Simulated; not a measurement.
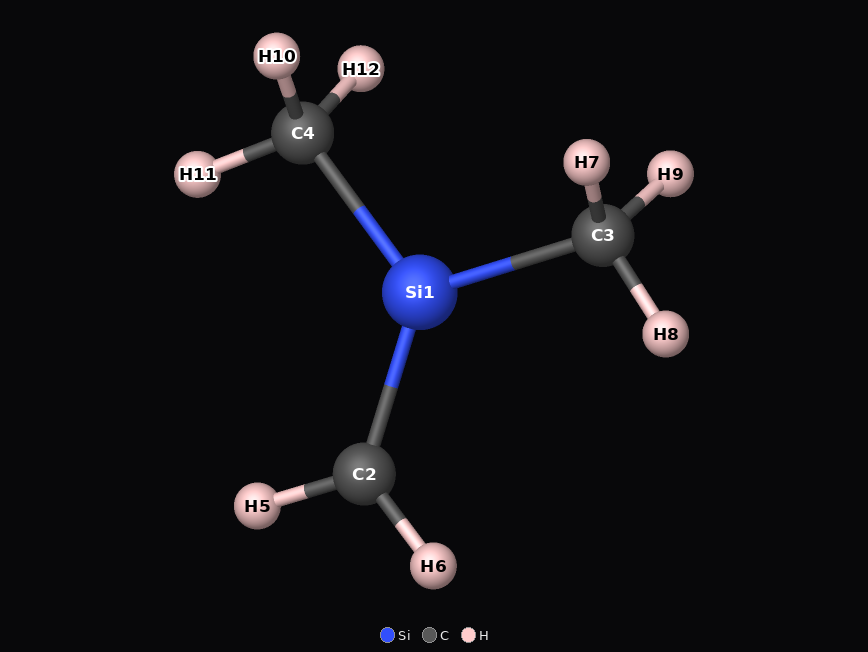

Sticks follow a distance rule. Harmonic vibrations computed with RKS PBE0-D4/def2-TZVP at a stationary point of the same level.

> How many imaginary frequencies does it have?

A minimum: no imaginary frequency, and the lowest mode lies at 118 cm⁻¹.

> How many vibrational modes are there, and where do they lie?

30 modes: 118, 131, 203, 206, 226, 536, 634, 649, 684, 721, 775, 808, 837, 840, 1038, 1274, 1278, 1386, 1436, 1444, 1450, 1452, 3050, 3051, 3123, 3124, 3150, 3150, 3162, 3251 cm⁻¹.

Time and hardware: the PBE0-D4/def2-TZVP vibrational analysis behind this (12 atoms in its input) took 37 s (wall time) on 8 threads of Intel Xeon 6975P-C. The host was shared, and the program was a development build.
